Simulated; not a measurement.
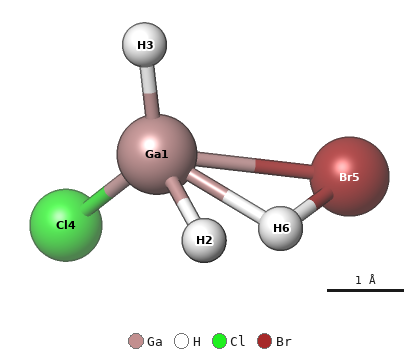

**Figure 1.** The starting structure (ball-and-stick view, seen at a tilt; atoms are numbered from 1 in the order of the input). Sticks mark near contacts. Bond lengths as drawn: Br–Ga 2.68 Å, Br–H 1.62 Å, Cl–Ga 2.14 Å and Ga–H 1.54 to 1.95 Å.

**Molecular dynamics of GaH3BrCl (part 1 of 3)**

System: GaH3BrCl.
Method: RKS r2SCAN/def2-SVP.

It belongs to a series of runs on one base structure; here: dynamics from the highest image of the converged band. Figures and captions count atoms from 1; the log counts them from 0 in places.

## Input file
```yaml
crystal:
  periodic: [false, false, false]
  atoms:
    - { symbol: Ga, position_ang: [-0.09545, -0.200219, -0.046861] }
    - { symbol: H, position_ang: [-0.082893, 0.254016, 1.546511] }
    - { symbol: H, position_ang: [1.199292, -0.095418, -0.875359] }
    - { symbol: Cl, position_ang: [-2.082395, -0.060223, -0.841472] }
    - { symbol: Br, position_ang: [0.036034, -2.488433, 1.333335] }
    - { symbol: H, position_ang: [-0.033587, -0.924422, 1.764846] }
basis:
  gaussian: { orbitals: def2-SVP }
hamiltonian:
  xc: r2scan
md:
  timestep: 0.5
  n_steps: 200
  ensemble: nve
  temperature: 100.0
  initial_velocities: maxwell_boltzmann
  seed: 8724
```

Machine: 4 threads of Arm Neoverse V2, 24 GiB of memory available, shared host.

Run as:
```bash
dft run input.yaml --threads 4 --pin off --max-ram 5120MiB --backend cpu --events-out ev --progress --plain --runs-dir out
```

## Output
```
Engine: dft, aarch64-unknown-linux-gnu
Functional definition: r2SCAN
  parameter k0 = 0.174
  parameter k1 = 0.065
  parameter a1 = 4.9479
  exchange = r2scan_x(k0 = k0, k1 = k1, a1 = a1)
  correlation = r2scan_c
1069 factors; their error is unknown
mean field evaluation 1: about -134975.6818 eV, gradient 2.6e1 eV
mean field evaluation 2: about -134975.0288 eV, gradient 3.6e1 eV
mean field evaluation 4: about -134976.6633 eV, gradient 1.2e0 eV
mean field evaluation 8: about -134976.5771 eV, gradient 2.8e-2 eV
mean field -134976.57711697 eV, -4960.2977186385 hartree, gradient 1.9e-5 eV, S^2 0.000000; 0 other end points of the search recorded, 0 dependent functions left out
the calculation of the forces begins
reference -134976.57712671 eV, -4960.2977189965 hartree; 43, 43 occupied and 54, 54 virtual orbitals, 1069 factors
md step     0: t =     0.00 fs  T =   100.0 K  F+E_penalty+E_count = -134976.57711697 eV  E_kin = 0.051704 eV  conserved = -134976.52541297 eV  (26 SCF iters)
these checks for a lower state are left out or cut short: starts, cluster_reference, orbital_swaps, neighbouring_geometries, increment
1069 factors; their error is unknown
mean field evaluation 16: about -134976.6684 eV, gradient 4.0e-1 eV
mean field -134976.57660629 eV, -4960.2976998716 hartree, gradient 2.4e-5 eV, S^2 0.000000; 0 other end points of the search recorded, 0 dependent functions left out
the calculation of the forces begins
reference -134976.57661604 eV, -4960.2977002299 hartree; 43, 43 occupied and 54, 54 virtual orbitals, 1069 factors
md step     1: t =     0.50 fs  T =    99.0 K  F+E_penalty+E_count = -134976.57660629 eV  E_kin = 0.051197 eV  conserved = -134976.52540961 eV  (33 SCF iters)
[... from here on the SCF iterations and repeated set-up lines of each step are left out, up to the last step ...]
md step     2: t =     1.00 fs  T =    96.3 K  F+E_penalty+E_count = -134976.57520305 eV  E_kin = 0.049803 eV  conserved = -134976.52540026 eV  (33 SCF iters)
md step     3: t =     1.50 fs  T =    92.2 K  F+E_penalty+E_count = -134976.57305531 eV  E_kin = 0.047669 eV  conserved = -134976.52538601 eV  (33 SCF iters)
md step     4: t =     2.00 fs  T =    87.1 K  F+E_penalty+E_count = -134976.57038820 eV  E_kin = 0.045019 eV  conserved = -134976.52536919 eV  (32 SCF iters)
md step     5: t =     2.50 fs  T =    81.5 K  F+E_penalty+E_count = -134976.56747140 eV  E_kin = 0.042120 eV  conserved = -134976.52535172 eV  (33 SCF iters)
md step     6: t =     3.00 fs  T =    75.9 K  F+E_penalty+E_count = -134976.56458141 eV  E_kin = 0.039245 eV  conserved = -134976.52533654 eV  (32 SCF iters)
md step     7: t =     3.50 fs  T =    70.9 K  F+E_penalty+E_count = -134976.56195852 eV  E_kin = 0.036633 eV  conserved = -134976.52532560 eV  (33 SCF iters)
md step     8: t =     4.00 fs  T =    66.6 K  F+E_penalty+E_count = -134976.55977239 eV  E_kin = 0.034451 eV  conserved = -134976.52532091 eV  (31 SCF iters)
md step     9: t =     4.50 fs  T =    63.4 K  F+E_penalty+E_count = -134976.55809755 eV  E_kin = 0.032775 eV  conserved = -134976.52532277 eV  (32 SCF iters)
md step    10: t =     5.00 fs  T =    61.1 K  F+E_penalty+E_count = -134976.55690794 eV  E_kin = 0.031578 eV  conserved = -134976.52532999 eV  (32 SCF iters)
md step    11: t =     5.50 fs  T =    59.5 K  F+E_penalty+E_count = -134976.55609001 eV  E_kin = 0.030749 eV  conserved = -134976.52534116 eV  (32 SCF iters)
md step    12: t =     6.00 fs  T =    58.2 K  F+E_penalty+E_count = -134976.55546856 eV  E_kin = 0.030115 eV  conserved = -134976.52535374 eV  (31 SCF iters)
md step    13: t =     6.50 fs  T =    57.0 K  F+E_penalty+E_count = -134976.55484338 eV  E_kin = 0.029478 eV  conserved = -134976.52536557 eV  (31 SCF iters)
md step    14: t =     7.00 fs  T =    55.4 K  F+E_penalty+E_count = -134976.55402584 eV  E_kin = 0.028651 eV  conserved = -134976.52537466 eV  (31 SCF iters)
md step    15: t =     7.50 fs  T =    53.2 K  F+E_penalty+E_count = -134976.55287077 eV  E_kin = 0.027491 eV  conserved = -134976.52537956 eV  (31 SCF iters)
md step    16: t =     8.00 fs  T =    50.1 K  F+E_penalty+E_count = -134976.55129850 eV  E_kin = 0.025919 eV  conserved = -134976.52537970 eV  (26 SCF iters)
md step    17: t =     8.50 fs  T =    46.3 K  F+E_penalty+E_count = -134976.54930433 eV  E_kin = 0.023929 eV  conserved = -134976.52537527 eV  (31 SCF iters)
md step    18: t =     9.00 fs  T =    41.8 K  F+E_penalty+E_count = -134976.54695598 eV  E_kin = 0.021589 eV  conserved = -134976.52536701 eV  (31 SCF iters)
md step    19: t =     9.50 fs  T =    36.8 K  F+E_penalty+E_count = -134976.54438147 eV  E_kin = 0.019025 eV  conserved = -134976.52535630 eV  (31 SCF iters)
md step    20: t =    10.00 fs  T =    31.7 K  F+E_penalty+E_count = -134976.54174923 eV  E_kin = 0.016405 eV  conserved = -134976.52534446 eV  (31 SCF iters)
md step    21: t =    10.50 fs  T =    26.9 K  F+E_penalty+E_count = -134976.53924585 eV  E_kin = 0.013913 eV  conserved = -134976.52533321 eV  (31 SCF iters)
md step    22: t =    11.00 fs  T =    22.7 K  F+E_penalty+E_count = -134976.53705167 eV  E_kin = 0.011728 eV  conserved = -134976.52532349 eV  (31 SCF iters)
md step    23: t =    11.50 fs  T =    19.3 K  F+E_penalty+E_count = -134976.53532064 eV  E_kin = 0.010004 eV  conserved = -134976.52531663 eV  (23 SCF iters)
md step    24: t =    12.00 fs  T =    17.1 K  F+E_penalty+E_count = -134976.53416235 eV  E_kin = 0.008849 eV  conserved = -134976.52531345 eV  (23 SCF iters)
md step    25: t =    12.50 fs  T =    16.1 K  F+E_penalty+E_count = -134976.53363006 eV  E_kin = 0.008316 eV  conserved = -134976.52531397 eV  (24 SCF iters)
md step    26: t =    13.00 fs  T =    16.2 K  F+E_penalty+E_count = -134976.53371633 eV  E_kin = 0.008398 eV  conserved = -134976.52531824 eV  (23 SCF iters)
md step    27: t =    13.50 fs  T =    17.5 K  F+E_penalty+E_count = -134976.53435370 eV  E_kin = 0.009028 eV  conserved = -134976.52532552 eV  (24 SCF iters)
md step    28: t =    14.00 fs  T =    19.5 K  F+E_penalty+E_count = -134976.53542413 eV  E_kin = 0.010089 eV  conserved = -134976.52533522 eV  (31 SCF iters)
md step    29: t =    14.50 fs  T =    22.1 K  F+E_penalty+E_count = -134976.53677285 eV  E_kin = 0.011427 eV  conserved = -134976.52534616 eV  (31 SCF iters)
md step    30: t =    15.00 fs  T =    24.9 K  F+E_penalty+E_count = -134976.53822809 eV  E_kin = 0.012871 eV  conserved = -134976.52535666 eV  (31 SCF iters)
md step    31: t =    15.50 fs  T =    27.6 K  F+E_penalty+E_count = -134976.53962465 eV  E_kin = 0.014259 eV  conserved = -134976.52536551 eV  (32 SCF iters)
md step    32: t =    16.00 fs  T =    29.9 K  F+E_penalty+E_count = -134976.54082613 eV  E_kin = 0.015455 eV  conserved = -134976.52537121 eV  (30 SCF iters)
md step    33: t =    16.50 fs  T =    31.7 K  F+E_penalty+E_count = -134976.54174612 eV  E_kin = 0.016373 eV  conserved = -134976.52537324 eV  (31 SCF iters)
md step    34: t =    17.00 fs  T =    32.9 K  F+E_penalty+E_count = -134976.54236033 eV  E_kin = 0.016990 eV  conserved = -134976.52537068 eV  (27 SCF iters)
md step    35: t =    17.50 fs  T =    33.6 K  F+E_penalty+E_count = -134976.54271274 eV  E_kin = 0.017348 eV  conserved = -134976.52536426 eV  (31 SCF iters)
md step    36: t =    18.00 fs  T =    33.9 K  F+E_penalty+E_count = -134976.54290747 eV  E_kin = 0.017552 eV  conserved = -134976.52535548 eV  (31 SCF iters)
md step    37: t =    18.50 fs  T =    34.3 K  F+E_penalty+E_count = -134976.54308925 eV  E_kin = 0.017744 eV  conserved = -134976.52534512 eV  (30 SCF iters)
md step    38: t =    19.00 fs  T =    35.0 K  F+E_penalty+E_count = -134976.54341966 eV  E_kin = 0.018084 eV  conserved = -134976.52533601 eV  (30 SCF iters)
md step    39: t =    19.50 fs  T =    36.2 K  F+E_penalty+E_count = -134976.54404368 eV  E_kin = 0.018714 eV  conserved = -134976.52532955 eV  (31 SCF iters)
md step    40: t =    20.00 fs  T =    38.2 K  F+E_penalty+E_count = -134976.54506323 eV  E_kin = 0.019736 eV  conserved = -134976.52532674 eV  (31 SCF iters)
md step    41: t =    20.50 fs  T =    41.0 K  F+E_penalty+E_count = -134976.54651830 eV  E_kin = 0.021190 eV  conserved = -134976.52532860 eV  (31 SCF iters)
md step    42: t =    21.00 fs  T =    44.6 K  F+E_penalty+E_count = -134976.54837837 eV  E_kin = 0.023044 eV  conserved = -134976.52533445 eV  (30 SCF iters)
md step    43: t =    21.50 fs  T =    48.8 K  F+E_penalty+E_count = -134976.55054923 eV  E_kin = 0.025207 eV  conserved = -134976.52534221 eV  (31 SCF iters)
md step    44: t =    22.00 fs  T =    53.3 K  F+E_penalty+E_count = -134976.55289475 eV  E_kin = 0.027543 eV  conserved = -134976.52535218 eV  (30 SCF iters)
md step    45: t =    22.50 fs  T =    57.8 K  F+E_penalty+E_count = -134976.55525600 eV  E_kin = 0.029895 eV  conserved = -134976.52536135 eV  (31 SCF iters)
md step    46: t =    23.00 fs  T =    62.1 K  F+E_penalty+E_count = -134976.55748296 eV  E_kin = 0.032114 eV  conserved = -134976.52536891 eV  (31 SCF iters)
md step    47: t =    23.50 fs  T =    65.9 K  F+E_penalty+E_count = -134976.55945447 eV  E_kin = 0.034081 eV  conserved = -134976.52537358 eV  (31 SCF iters)
md step    48: t =    24.00 fs  T =    69.1 K  F+E_penalty+E_count = -134976.56109489 eV  E_kin = 0.035720 eV  conserved = -134976.52537493 eV  (30 SCF iters)
md step    49: t =    24.50 fs  T =    71.6 K  F+E_penalty+E_count = -134976.56238060 eV  E_kin = 0.037007 eV  conserved = -134976.52537317 eV  (31 SCF iters)
md step    50: t =    25.00 fs  T =    73.4 K  F+E_penalty+E_count = -134976.56333787 eV  E_kin = 0.037969 eV  conserved = -134976.52536878 eV  (31 SCF iters)
md step    51: t =    25.50 fs  T =    74.8 K  F+E_penalty+E_count = -134976.56403578 eV  E_kin = 0.038672 eV  conserved = -134976.52536370 eV  (32 SCF iters)
md step    52: t =    26.00 fs  T =    75.8 K  F+E_penalty+E_count = -134976.56456911 eV  E_kin = 0.039212 eV  conserved = -134976.52535688 eV  (27 SCF iters)
md step    53: t =    26.50 fs  T =    76.8 K  F+E_penalty+E_count = -134976.56504919 eV  E_kin = 0.039699 eV  conserved = -134976.52534979 eV  (31 SCF iters)
md step    54: t =    27.00 fs  T =    77.8 K  F+E_penalty+E_count = -134976.56558649 eV  E_kin = 0.040243 eV  conserved = -134976.52534382 eV  (31 SCF iters)
md step    55: t =    27.50 fs  T =    79.2 K  F+E_penalty+E_count = -134976.56627627 eV  E_kin = 0.040937 eV  conserved = -134976.52533930 eV  (32 SCF iters)
md step    56: t =    28.00 fs  T =    80.9 K  F+E_penalty+E_count = -134976.56718910 eV  E_kin = 0.041852 eV  conserved = -134976.52533684 eV  (32 SCF iters)
md step    57: t =    28.50 fs  T =    83.2 K  F+E_penalty+E_count = -134976.56836261 eV  E_kin = 0.043026 eV  conserved = -134976.52533674 eV  (30 SCF iters)
md step    58: t =    29.00 fs  T =    86.0 K  F+E_penalty+E_count = -134976.56979790 eV  E_kin = 0.044459 eV  conserved = -134976.52533913 eV  (31 SCF iters)
md step    59: t =    29.50 fs  T =    89.2 K  F+E_penalty+E_count = -134976.57145923 eV  E_kin = 0.046116 eV  conserved = -134976.52534331 eV  (31 SCF iters)
md step    60: t =    30.00 fs  T =    92.7 K  F+E_penalty+E_count = -134976.57327991 eV  E_kin = 0.047931 eV  conserved = -134976.52534880 eV  (30 SCF iters)
md step    61: t =    30.50 fs  T =    96.3 K  F+E_penalty+E_count = -134976.57517092 eV  E_kin = 0.049816 eV  conserved = -134976.52535500 eV  (31 SCF iters)
md step    62: t =    31.00 fs  T =    99.9 K  F+E_penalty+E_count = -134976.57703321 eV  E_kin = 0.051673 eV  conserved = -134976.52536065 eV  (31 SCF iters)
md step    63: t =    31.50 fs  T =   103.3 K  F+E_penalty+E_count = -134976.57877436 eV  E_kin = 0.053409 eV  conserved = -134976.52536516 eV  (31 SCF iters)
md step    64: t =    32.00 fs  T =   106.3 K  F+E_penalty+E_count = -134976.58032335 eV  E_kin = 0.054956 eV  conserved = -134976.52536732 eV  (31 SCF iters)
md step    65: t =    32.50 fs  T =   108.8 K  F+E_penalty+E_count = -134976.58164622 eV  E_kin = 0.056280 eV  conserved = -134976.52536649 eV  (31 SCF iters)
md step    66: t =    33.00 fs  T =   111.0 K  F+E_penalty+E_count = -134976.58275586 eV  E_kin = 0.057393 eV  conserved = -134976.52536249 eV  (31 SCF iters)
md step    67: t =    33.50 fs  T =   112.9 K  F+E_penalty+E_count = -134976.58371503 eV  E_kin = 0.058359 eV  conserved = -134976.52535570 eV  (31 SCF iters)
md step    68: t =    34.00 fs  T =   114.7 K  F+E_penalty+E_count = -134976.58463022 eV  E_kin = 0.059283 eV  conserved = -134976.52534705 eV  (31 SCF iters)
md step    69: t =    34.50 fs  T =   116.6 K  F+E_penalty+E_count = -134976.58563654 eV  E_kin = 0.060298 eV  conserved = -134976.52533826 eV  (31 SCF iters)
md step    70: t =    35.00 fs  T =   119.0 K  F+E_penalty+E_count = -134976.58687369 eV  E_kin = 0.061543 eV  conserved = -134976.52533063 eV  (27 SCF iters)
md step    71: t =    35.50 fs  T =   122.1 K  F+E_penalty+E_count = -134976.58846060 eV  E_kin = 0.063135 eV  conserved = -134976.52532597 eV  (30 SCF iters)
md step    72: t =    36.00 fs  T =   126.0 K  F+E_penalty+E_count = -134976.59046977 eV  E_kin = 0.065144 eV  conserved = -134976.52532545 eV  (30 SCF iters)
md step    73: t =    36.50 fs  T =   130.7 K  F+E_penalty+E_count = -134976.59291014 eV  E_kin = 0.067581 eV  conserved = -134976.52532934 eV  (30 SCF iters)
md step    74: t =    37.00 fs  T =   136.1 K  F+E_penalty+E_count = -134976.59572112 eV  E_kin = 0.070385 eV  conserved = -134976.52533595 eV  (30 SCF iters)
md step    75: t =    37.50 fs  T =   142.0 K  F+E_penalty+E_count = -134976.59878643 eV  E_kin = 0.073440 eV  conserved = -134976.52534636 eV  (29 SCF iters)
md step    76: t =    38.00 fs  T =   148.1 K  F+E_penalty+E_count = -134976.60194783 eV  E_kin = 0.076591 eV  conserved = -134976.52535680 eV  (30 SCF iters)
md step    77: t =    38.50 fs  T =   154.1 K  F+E_penalty+E_count = -134976.60504152 eV  E_kin = 0.079675 eV  conserved = -134976.52536614 eV  (30 SCF iters)
md step    78: t =    39.00 fs  T =   159.7 K  F+E_penalty+E_count = -134976.60792520 eV  E_kin = 0.082553 eV  conserved = -134976.52537240 eV  (30 SCF iters)
md step    79: t =    39.50 fs  T =   164.7 K  F+E_penalty+E_count = -134976.61050562 eV  E_kin = 0.085131 eV  conserved = -134976.52537476 eV  (29 SCF iters)
md step    80: t =    40.00 fs  T =   169.0 K  F+E_penalty+E_count = -134976.61275342 eV  E_kin = 0.087381 eV  conserved = -134976.52537283 eV  (29 SCF iters)
md step    81: t =    40.50 fs  T =   172.8 K  F+E_penalty+E_count = -134976.61470674 eV  E_kin = 0.089340 eV  conserved = -134976.52536699 eV  (29 SCF iters)
md step    82: t =    41.00 fs  T =   176.2 K  F+E_penalty+E_count = -134976.61646291 eV  E_kin = 0.091104 eV  conserved = -134976.52535869 eV  (29 SCF iters)
md step    83: t =    41.50 fs  T =   179.5 K  F+E_penalty+E_count = -134976.61815986 eV  E_kin = 0.092811 eV  conserved = -134976.52534932 eV  (28 SCF iters)
md step    84: t =    42.00 fs  T =   183.0 K  F+E_penalty+E_count = -134976.61995362 eV  E_kin = 0.094613 eV  conserved = -134976.52534015 eV  (29 SCF iters)
md step    85: t =    42.50 fs  T =   187.0 K  F+E_penalty+E_count = -134976.62199562 eV  E_kin = 0.096663 eV  conserved = -134976.52533244 eV  (29 SCF iters)
md step    86: t =    43.00 fs  T =   191.6 K  F+E_penalty+E_count = -134976.62441281 eV  E_kin = 0.099086 eV  conserved = -134976.52532726 eV  (29 SCF iters)
md step    87: t =    43.50 fs  T =   197.2 K  F+E_penalty+E_count = -134976.62729317 eV  E_kin = 0.101968 eV  conserved = -134976.52532495 eV  (29 SCF iters)
md step    88: t =    44.00 fs  T =   203.8 K  F+E_penalty+E_count = -134976.63067861 eV  E_kin = 0.105353 eV  conserved = -134976.52532556 eV  (29 SCF iters)
md step    89: t =    44.50 fs  T =   211.3 K  F+E_penalty+E_count = -134976.63456346 eV  E_kin = 0.109235 eV  conserved = -134976.52532881 eV  (27 SCF iters)
md step    90: t =    45.00 fs  T =   219.6 K  F+E_penalty+E_count = -134976.63889793 eV  E_kin = 0.113564 eV  conserved = -134976.52533413 eV  (29 SCF iters)
md step    91: t =    45.50 fs  T =   228.7 K  F+E_penalty+E_count = -134976.64359560 eV  E_kin = 0.118254 eV  conserved = -134976.52534125 eV  (29 SCF iters)
md step    92: t =    46.00 fs  T =   238.3 K  F+E_penalty+E_count = -134976.64854155 eV  E_kin = 0.123192 eV  conserved = -134976.52534920 eV  (29 SCF iters)
md step    93: t =    46.50 fs  T =   248.0 K  F+E_penalty+E_count = -134976.65360417 eV  E_kin = 0.128247 eV  conserved = -134976.52535762 eV  (29 SCF iters)
md step    94: t =    47.00 fs  T =   257.8 K  F+E_penalty+E_count = -134976.65864560 eV  E_kin = 0.133280 eV  conserved = -134976.52536552 eV  (29 SCF iters)
md step    95: t =    47.50 fs  T =   267.2 K  F+E_penalty+E_count = -134976.66353552 eV  E_kin = 0.138163 eV  conserved = -134976.52537215 eV  (29 SCF iters)
md step    96: t =    48.00 fs  T =   276.2 K  F+E_penalty+E_count = -134976.66816434 eV  E_kin = 0.142788 eV  conserved = -134976.52537639 eV  (29 SCF iters)
md step    97: t =    48.50 fs  T =   284.5 K  F+E_penalty+E_count = -134976.67245814 eV  E_kin = 0.147080 eV  conserved = -134976.52537779 eV  (29 SCF iters)
md step    98: t =    49.00 fs  T =   292.1 K  F+E_penalty+E_count = -134976.67639005 eV  E_kin = 0.151014 eV  conserved = -134976.52537577 eV  (29 SCF iters)
md step    99: t =    49.50 fs  T =   299.0 K  F+E_penalty+E_count = -134976.67998851 eV  E_kin = 0.154618 eV  conserved = -134976.52537015 eV  (29 SCF iters)
md step   100: t =    50.00 fs  T =   305.5 K  F+E_penalty+E_count = -134976.68333793 eV  E_kin = 0.157977 eV  conserved = -134976.52536140 eV  (29 SCF iters)
md step   101: t =    50.50 fs  T =   311.8 K  F+E_penalty+E_count = -134976.68657057 eV  E_kin = 0.161220 eV  conserved = -134976.52535104 eV  (25 SCF iters)
md step   102: t =    51.00 fs  T =   318.2 K  F+E_penalty+E_count = -134976.68984763 eV  E_kin = 0.164507 eV  conserved = -134976.52534049 eV  (26 SCF iters)
md step   103: t =    51.50 fs  T =   324.9 K  F+E_penalty+E_count = -134976.69333476 eV  E_kin = 0.168003 eV  conserved = -134976.52533157 eV  (26 SCF iters)
md step   104: t =    52.00 fs  T =   332.4 K  F+E_penalty+E_count = -134976.69717205 eV  E_kin = 0.171846 eV  conserved = -134976.52532642 eV  (25 SCF iters)
md step   105: t =    52.50 fs  T =   340.6 K  F+E_penalty+E_count = -134976.70144345 eV  E_kin = 0.176117 eV  conserved = -134976.52532643 eV  (26 SCF iters)
md step   106: t =    53.00 fs  T =   349.7 K  F+E_penalty+E_count = -134976.70615537 eV  E_kin = 0.180823 eV  conserved = -134976.52533224 eV  (26 SCF iters)
```

Time and hardware: the r2SCAN/def2-SVP dynamics run behind this (6 atoms in its input) needed 5.2 min of wall time on 4 threads of Arm Neoverse V2. The machine was shared with other jobs. The program was a development build.
